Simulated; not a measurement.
# Mg/MoS₂/TaC, plane by plane

A film of MoS₂ between Mg and TaC, with empty space beyond the electrodes. The picture shows the structure after relaxing the atoms with PBE with D3(BJ) dispersion.

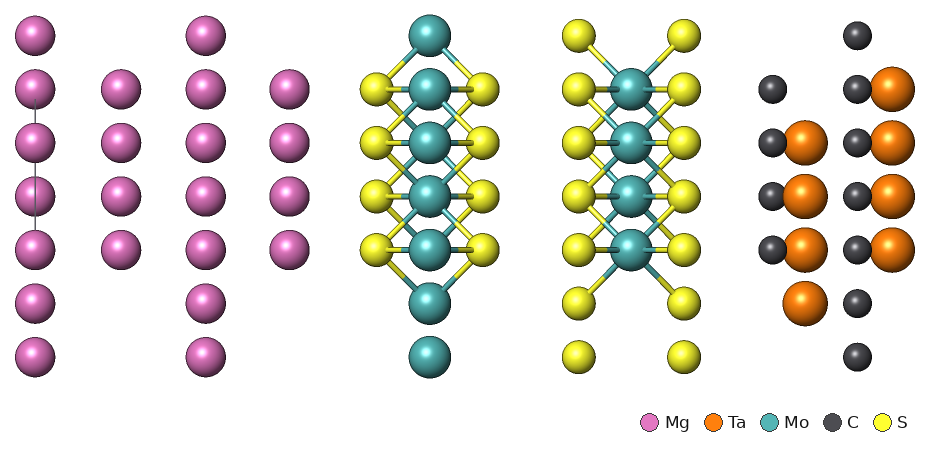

Left to right the picture shows four planes of Mg, six planes that each hold Mo or S, and four planes of TaC. From its first to its last plane the MoS₂ film measures 9.10 Å. Next to it the electrodes' nearest planes stand 2.58 Å away on the left and 2.62 Å on the right. To share one net in the plane, the materials are stretched (+) or compressed (−) along the interface: Mg by −0.6 % and TaC by +0.1 %.

```
plane  atoms  distance to the next (Å)
    1   1 Mg                      2.54
    2   1 Mg                      2.51
    3   1 Mg                      2.48
    4   1 Mg                      2.58
    5    1 S                      1.57
    6   1 Mo                      1.56
    7    1 S                      2.84
    8    1 S                      1.55
    9   1 Mo                      1.56
   10    1 S                      2.62
   11    1 C                      0.96
   12   1 Ta                      1.55
   13    1 C                      1.03
   14   1 Ta
```

The run (relaxation of atoms, PBE+D3(BJ), Mg2TaMoCS2, 14 atoms, k-mesh 8×8×1, cutoff 420 eV) took 28 s on 4 threads of AMD EPYC 9R14 (Zen 4), shared host.
